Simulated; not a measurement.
# The potential across F/Mo(100)

A slab of F/Mo(100) between vacuum on both sides (PBE, 5 × 5 k-points in the plane). The curve is the electrostatic potential energy of an electron, averaged over planes parallel to the surface; zero is the Fermi level.

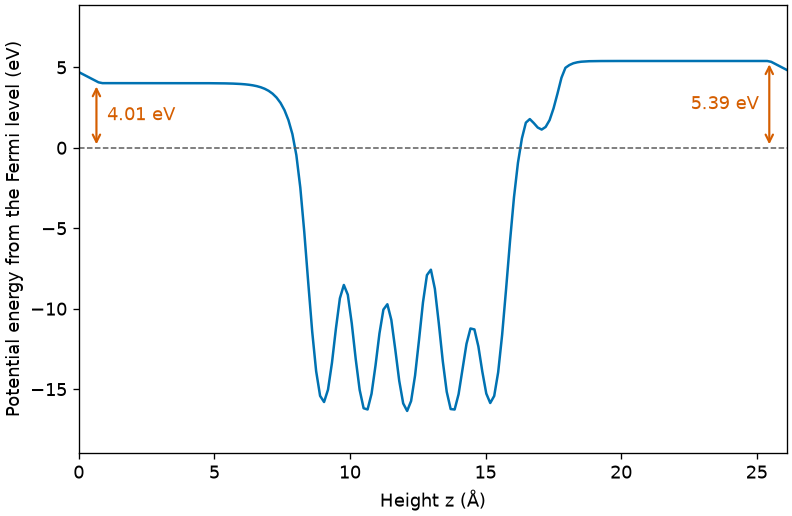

Away from the slab the potential is flat, and its height above the Fermi level is the work function: 5.39 eV on the upper face and 4.01 eV on the lower one. The difference of 1.38 eV is the step that the slab's dipole makes between its two sides. The kink at the cell's edge is the counter-step of the dipole correction. There is one F atom to 19.8 Å² of surface. F sits on the upper face alone, on top of metal atoms; whether it would rather sit elsewhere isn't told here. The lower face is bare. Near the atoms the curve depends on how their cores are smoothed; only its flat parts count here. With so few layers the work function can still change by about a tenth of an eV as the slab grows.

Values given without a source come from calculations.

The run (relaxation of atoms and DOS, PBE, Mo10F, 22 atoms, k-mesh 5×5×1, cutoff 420 eV) took 4.5 min on 4 threads of Arm Neoverse V1, shared host.
